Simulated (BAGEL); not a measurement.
**HF/def2-TZVPP (density fitting with qzvpp-jkfit) run of BeCl2 (SMILES [Cl][Be][Cl])**

Aim: the electronic atomisation energy of BeCl2 at HF/def2-TZVPP (density fitting with qzvpp-jkfit), from 3 runs. 

The calculation is run with BAGEL 1.2.2.

13 further runs of the same task are left out: 13 set aside as unsound or not needed.

## (1) Starting point

BeCl2 has 3 atoms, charge 0, and is taken as a singlet. As SMILES, `[Cl][Be][Cl]`. The shape comes from GFN2-xTB, which is rough for such elements, and wasn't checked as a minimum.

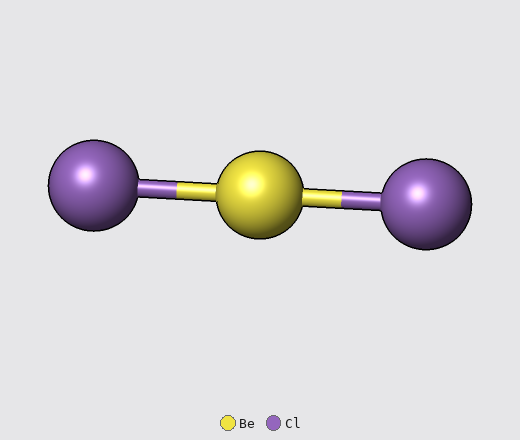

The structure, seen from a chosen angle (beryllium yellow, chlorine purple).

## (2) A single-point energy at HF/def2-TZVPP (density fitting with qzvpp-jkfit)

File job.json:

```json
{ "bagel" : [

{
  "title" : "molecule",
  "basis" : "tzvpp",
  "df_basis" : "qzvpp-jkfit",
  "angstrom" : true,
  "geometry" : [
    { "atom" : "Be", "xyz" : [    0.000220,    0.000130,   -0.000220 ] },
    { "atom" : "Cl", "xyz" : [   -0.016390,   -0.020190,    1.761270 ] },
    { "atom" : "Cl", "xyz" : [    0.016170,    0.020060,   -1.761060 ] }
  ]
},
{
  "title" : "hf"
},
{
  "title" : "print",
  "file" : "orbitals.molden",
  "orbitals" : true
}

]}
```

Command:

```sh
$ BAGEL_NUM_THREADS=1 BAGEL job.json > job.out
```

Output:

```text
* using 1 threads per process

  ===============================================================
  ===============================================================

  *** Geometry ***

  { "atom" : "Be", "xyz" : [      0.000416,      0.000246,     -0.000416 ] },
  { "atom" : "Cl", "xyz" : [     -0.030973,     -0.038154,      3.328318 ] },
  { "atom" : "Cl", "xyz" : [      0.030557,      0.037908,     -3.327921 ] },

  Number of auxiliary basis functions:      307

  Since a DF basis is specified, we compute 2- and 3-index integrals:
    o Being stored without compression. Storage requirement is 0.026 GB

  Number of basis functions:      103
  Number of electrons      :       38

    * METHOD: MOLECULE                             0.09

  *** RHF ***

  === Nuclear Repulsion ===
    84.2727274815

      * DIIS with orbital gradients will be used.

  === RHF iteration (tzvpp) ===
      0       -933.74708276          0.00993126           0.04
      1       -933.80487259          0.00489329           0.04
      2       -933.81494004          0.00071759           0.04
      3       -933.81545765          0.00015983           0.04
      4       -933.81548414          0.00004103           0.04
      5       -933.81548608          0.00001071           0.04
      6       -933.81548620          0.00000219           0.04
      7       -933.81548620          0.00000050           0.04
      8       -933.81548620          0.00000015           0.04
      9       -933.81548620          0.00000002           0.04
     10       -933.81548620          0.00000000           0.04
    * SCF iteration converged.

    * Permanent dipole moment:
           (   -0.000429,    -0.000258,     0.001273) a.u.

    * METHOD: HF                                   0.49

    * METHOD: PRINT                                0.04

  ===============================================================
```

It took 0.86 s on 1 thread of AMD EPYC 9R14 (Zen 4), shared host; peak memory 0.092 GiB.

## (3) The Be atom

File hf.json:

```json
{ "bagel": [

{
  "title": "molecule",
  "basis": "tzvpp",
  "df_basis": "qzvpp-jkfit",
  "angstrom": true,
  "geometry": [
    { "atom": "Be", "xyz": [    0.000000,    0.000000,    0.000000 ] }
  ]
},
{ "title": "hf" },
{ "title": "print", "file": "orbitals.molden", "orbitals": true }

]}
```

Run the same way, it converges to -14.57258 Eh (log not shown).

## (4) The Cl atom, same level

File calc.json:

```json
{ "bagel" : [

{
  "title" : "molecule",
  "basis" : "tzvpp",
  "df_basis" : "qzvpp-jkfit",
  "angstrom" : true,
  "geometry" : [
    { "atom" : "Cl", "xyz" : [    0.000000,    0.000000,    0.000000 ] }
  ]
},
{ "title" : "uhf", "nopen" : 1 },
{ "title" : "print", "file" : "orbitals.molden", "orbitals" : true }

]}
```

Command:

```sh
$ BAGEL_NUM_THREADS=1 BAGEL calc.json > calc.out
```

Output:

```text
* using 1 threads per process

  ===============================================================
  ===============================================================

  *** Geometry ***

  { "atom" : "Cl", "xyz" : [      0.000000,      0.000000,      0.000000 ] },

  Number of auxiliary basis functions:      128

  Since a DF basis is specified, we compute 2- and 3-index integrals:
    o Being stored without compression. Storage requirement is 0.002 GB

  Number of basis functions:       42
  Number of electrons      :       17

    * METHOD: MOLECULE                             0.02

  *** Open-shell HF ***

  === Nuclear Repulsion ===
     0.0000000000

      * DIIS with orbital gradients will be used.

  === UHF iteration (tzvpp) ===
      0       -459.46643708          0.01157561           0.00
      1       -459.47565011          0.00250675           0.00
      2       -459.47667678          0.00065788           0.00
      3       -459.47681334          0.00023558           0.00
      4       -459.47684996          0.00004172           0.00
      5       -459.47685040          0.00000412           0.00
      6       -459.47685040          0.00000032           0.00
      7       -459.47685040          0.00000008           0.00
      8       -459.47685040          0.00000001           0.00
      9       -459.47685040          0.00000000           0.00
    * SCF iteration converged.

    * S^2 (UHF) is 0.7597

    * Permanent dipole moment:
           (   -0.000000,     0.000000,    -0.000000) a.u.

    * METHOD: UHF                                  0.05

    * METHOD: PRINT                                0.01

  ===============================================================
```

Wall time 0.34 s (1 thread of AMD EPYC 9R14 (Zen 4), shared host).

## (5) Outcome

At HF/def2-TZVPP (density fitting with qzvpp-jkfit):

```
                     quantity          value
       molecule: total energy  -933.81549 Eh
      molecule: dipole moment         0.00 D
        molecule: HOMO energy      -12.86 eV
        molecule: LUMO energy        1.28 eV
      molecule: HOMO–LUMO gap       14.14 eV
        Be atom: total energy   -14.57258 Eh
       Be atom: dipole moment         0.00 D
         Be atom: HOMO energy       -8.41 eV
         Be atom: LUMO energy        1.58 eV
       Be atom: HOMO–LUMO gap       10.00 eV
        Cl atom: total energy  -459.47685 Eh
       Cl atom: dipole moment         0.00 D
                Cl atom: ⟨S²⟩          0.760
electronic atomisation energy       7.870 eV
```

Taking the molecule apart into free atoms costs 7.87 eV (759 kJ/mol), before zero-point energy and without spin-orbit coupling. Hartree–Fock lacks the correlation of the bonding pairs, which as a rule makes this value much too low; in minimal bases other errors can mask that.
